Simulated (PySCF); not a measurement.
# C4H6 (SMILES C=C1CC1): levels of theory compared

Aim: a comparison of 5 runs (HF/STO-3G, BHLYP/def2-SVP, M06-2X/def2-SVP, wB97M-V/def2-SVP, wB97X/def2-SVP) of C4H6. The job is set up through a Python script.

The calculation is run with PySCF 2.14.0.

1 further run of the same task is left out (set aside as unsound or not needed).

### 1 Starting point

C4H6 has 10 atoms, charge 0, and is taken as a singlet. As SMILES, `C=C1CC1`. The C3–H7 distance was set to 1.411 Å, away from the relaxed value.

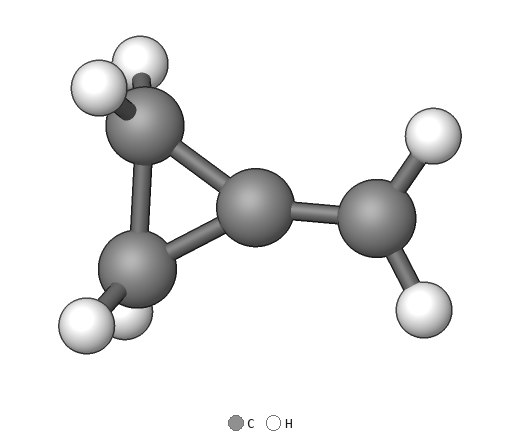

Viewed from a chosen angle; carbon grey, hydrogen white.

### 2 A single-point energy at HF/STO-3G (run 1)

run.py reads:

```python
from pyscf import gto, scf

mol = gto.M(
    atom='''
C     -2.107595     1.908147    -1.836647
C     -0.256891     0.796213    -0.608382
C      1.305780    -1.443925    -0.245933
C      1.676771     0.933785     1.349469
H     -3.124211     0.940286    -3.330646
H     -2.675344     3.827523    -1.393998
H      0.230811    -3.576836     0.938476
H      2.735906    -1.884609    -1.648298
H      3.352089     2.064371     1.001381
H      1.095094     0.864433     3.314897
''',
    basis='sto-3g',
    verbose=4,
    unit='bohr',
    max_memory=1860,
)

myscf = scf.RHF(mol)
myscf.conv_tol = 1e-10
myscf.kernel()
if not myscf.converged:
    myscf = myscf.newton().run(myscf.mo_coeff, myscf.mo_occ)

etot = myscf.e_tot
print('E = %.10f Eh' % etot)
```

The run is started by

```
OMP_NUM_THREADS=1 python run.py
```

Output:

```text
PySCF version 2.14.0

[... 62 lines left out ...]
converged SCF energy = -152.952432363045
E = -152.9524323630 Eh
```

Wall time 0.66 s (1 thread of Arm Neoverse V1, shared host); peak memory 0.099 GiB.

### 3 The energy at BHLYP/def2-SVP (run 2)

geometry.xyz reads:

```xyz
10
C4H6
C     -1.115291     1.009748    -0.971912
C     -0.135941     0.421338    -0.321942
C      0.690989    -0.764092    -0.130142
C      0.887309     0.494138     0.714108
H     -1.653261     0.497578    -1.762502
H     -1.415731     2.025438    -0.737672
H      0.122140    -1.892780     0.496620
H      1.447779    -0.997292    -0.872242
H      1.773849     1.092418     0.529908
H      0.579499     0.457438     1.754168
```

calc.py reads:

```python
from pyscf import gto, dft

mol = gto.M(
    atom='geometry.xyz',
    max_memory=1860,
    verbose=4,
    basis='def2-svp',
)

mf = dft.RKS(mol)
mf.xc = 'bhandhlyp'
mf.conv_tol = 1e-10
mf.grids.level = 5
mf.kernel()
if not mf.converged:
    mf = mf.newton().run(mf.mo_coeff, mf.mo_occ)

e_tot = mf.e_tot
print('E(%s) = %.9f' % ('BHLYP', e_tot))
```

The run is started by

```
OMP_NUM_THREADS=1 python calc.py
```

Output:

```text
PySCF version 2.14.0

[... 78 lines left out ...]
converged SCF energy = -155.705999723222
E(BHLYP) = -155.705999723
```

Run time: 18 s. Hardware: 1 thread of Arm Neoverse V1, shared host; peak memory 0.42 GiB.

Runs 3 to 4 aren't shown in full; the table further down has their settings and results.

### 4 A single-point energy at wB97X/def2-SVP (run 5)

start.xyz reads:

```xyz
10
C4H6
C     -1.115291     1.009748    -0.971912
C     -0.135941     0.421338    -0.321942
C      0.690989    -0.764092    -0.130142
C      0.887309     0.494138     0.714108
H     -1.653261     0.497578    -1.762502
H     -1.415731     2.025438    -0.737672
H      0.122140    -1.892780     0.496620
H      1.447779    -0.997292    -0.872242
H      1.773849     1.092418     0.529908
H      0.579499     0.457438     1.754168
```

run.py reads:

```python
from pyscf import gto, dft

system = gto.M(
    atom='start.xyz',
    max_memory=1860,
    verbose=3,
    basis='def2-svp',
)

ks = dft.RKS(system, xc='wb97x')
ks.conv_tol = 1e-10
ks.grids.level = 5
ks.kernel()
if not ks.converged:
    ks = ks.newton().run(ks.mo_coeff, ks.mo_occ)

energy = ks.e_tot
print('Final energy', energy)
```

The run is started by

```
OMP_NUM_THREADS=1 python run.py
```

Output:

```text
converged SCF energy = -155.770619262681
Final energy -155.77061926268064
```

It took 24 s on 1 thread of Arm Neoverse V1, shared host; peak memory 0.43 GiB.

### 5 Overview of the runs

```
run             level  integration grid  nlc grid  energy (Eh)  dipole moment (D)  HOMO energy (eV)  LUMO energy (eV)  wall time
  1         HF/STO-3G                 –         –  -152.952432               0.17             -8.43              7.95     0.66 s
  2    BHLYP/def2-SVP                 5         –  -155.706000               0.32             -8.37              0.96       18 s
  3   M06-2X/def2-SVP                 5         –  -155.730550               0.30             -8.59              0.76       38 s
  4  wB97M-V/def2-SVP                 5         1  -155.724423               0.31             -9.62              1.93       98 s
  5    wB97X/def2-SVP                 5         –  -155.770619               0.32             -9.76              2.06       24 s
```

### 6 What came out

| quantity | value |
| --- | --- |
| run 5: total energy | -155.77062 Eh |
| run 5: dipole moment | 0.32 D |
| run 5: HOMO energy | -9.76 eV |
| run 5: LUMO energy | 2.06 eV |
| run 5: HOMO–LUMO gap | 11.83 eV |

The dipole moment (its size) runs from 0.17 D (HF/STO-3G) to 0.32 D (BHLYP/def2-SVP). The two ends differ in method and basis. The HOMO–LUMO gap runs from 9.33 eV (BHLYP/def2-SVP) to 16.37 eV (HF/STO-3G). Totals of different functionals can't be ranked against each other. In run 1 the basis is minimal, so the values are rough. All runs together took 3 min, the longest 98 s.
